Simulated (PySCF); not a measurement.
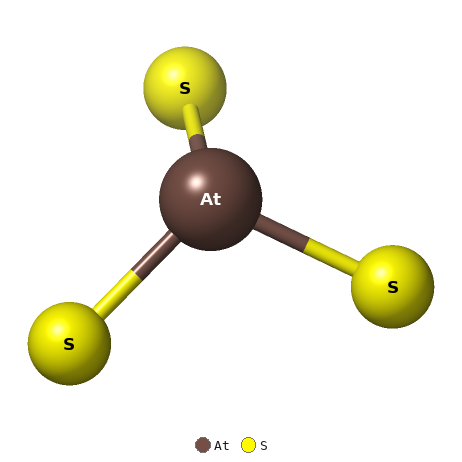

The picture shows a molecular structure as a ball-and-stick model.

Charge −1, singlet.

Give the formula.

Answer. S₃At⁻, 4 atoms: 3 sulfur and 1 astatine.

Count the bonded pairs by element.

Answer. 3 At–S. Sticks follow a distance rule.

The parts below concern this one geometry. Atoms keep their numbers from picture to picture. The geometry was computed by an optimisation with PBE0/def2-TZVPD with core potentials.

**Geometry**

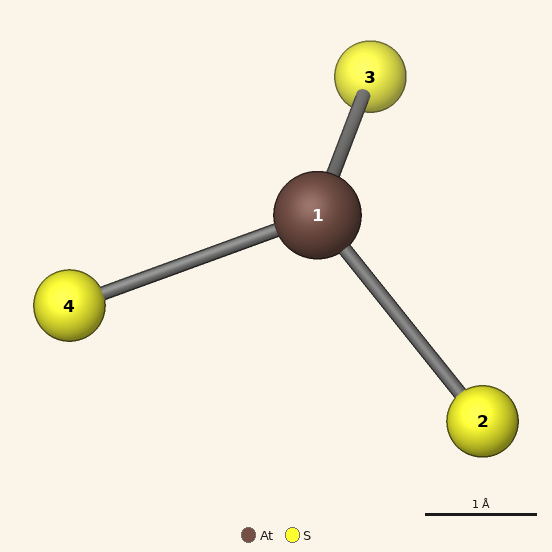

The atoms are numbered.

List the bonds and their lengths.

| bond | length (Å) |
| --- | --- |
| At1–S2 | 2.387 |
| At1–S3 | 2.387 |
| At1–S4 | 2.387 |

**Electronic properties**

Level of theory: RKS-based PBE0, At def2-TZVPD with ECP60, S def2-TZVPD; scalar-relativistic core potentials; density fitting (PySCF 2.14.0).

Computed properties:

- HOMO energy (Kohn–Sham orbital): −2.57 eV
- mean static polarisability: 144.2 bohr³
- ideal-gas entropy at 298 K (rigid rotor, harmonic): 343.3 J/(mol K)
- harmonic zero-point energy: 8.9 kJ/mol

**Vibrations**

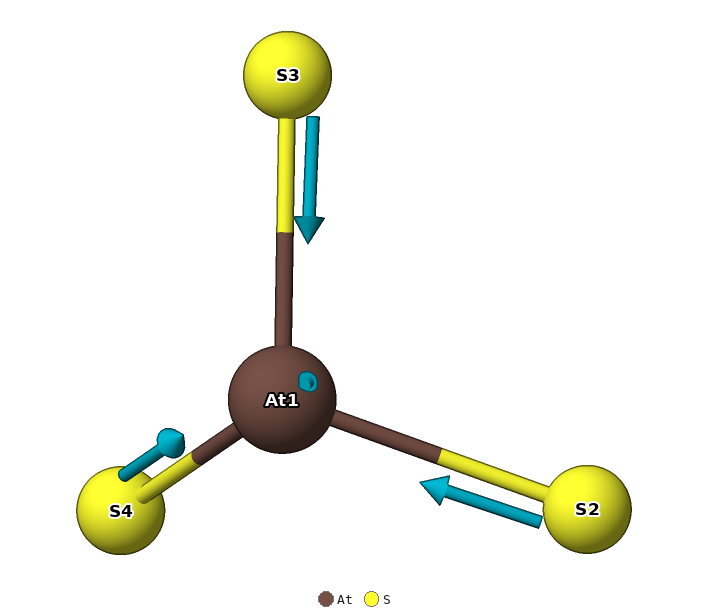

The arrows show one normal mode. Harmonic vibrations computed with RKS-based PBE0, At def2-TZVPD with ECP60, S def2-TZVPD; scalar-relativistic core potentials; density fitting (PySCF 2.14.0) at a stationary point of the same level.

Describe the motion.

Answer. Mostly in-phase stretching of 3 At–S bonds.

At what wavenumber does it lie?

Answer. 375 cm⁻¹, symmetry a1 in C3v, infrared intensity 2.3 km/mol; it is mode 6 of 6 counted from the lowest.

**Thermal motion**

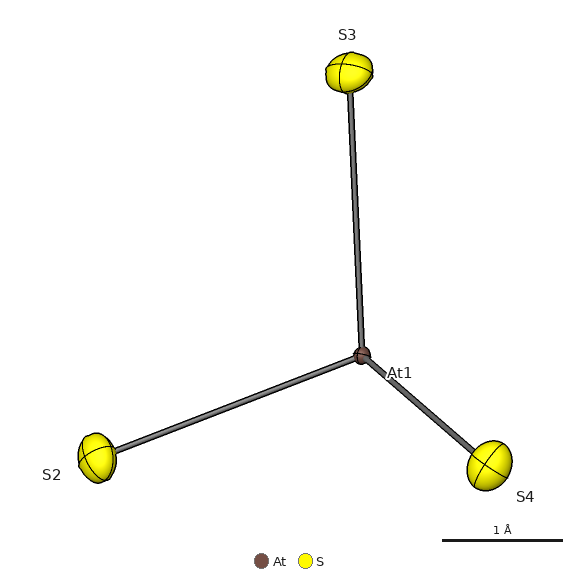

Displacement ellipsoids at the 50 % level, enlarged 3 times, from the internal vibrations of the free molecule (harmonic, no overall translation or rotation; no half-axis is drawn under 0.075 Å). Vibrations computed with RKS-based PBE0, At def2-TZVPD with ECP60, S def2-TZVPD; scalar-relativistic core potentials; density fitting (PySCF 2.14.0). Temperature: 0 K (zero-point motion alone).

Which atom has the largest mean-square displacement?

Answer. S2, S3, S4, with U_eq = 0.0016 Å².

List U_eq and the three principal root-mean-square amplitudes for each kind of atom.

| atom | U_eq (Å²) | rms amplitudes (Å) |
| --- | --- | --- |
| At1 | 0.00012 | 0.010, 0.010, 0.013 |
| S2, S3, S4 | 0.0016 | 0.031, 0.040, 0.047 |

The PySCF run behind this (4 atoms in its input) needed 81 s (wall time) on 8 threads (processor not recorded).
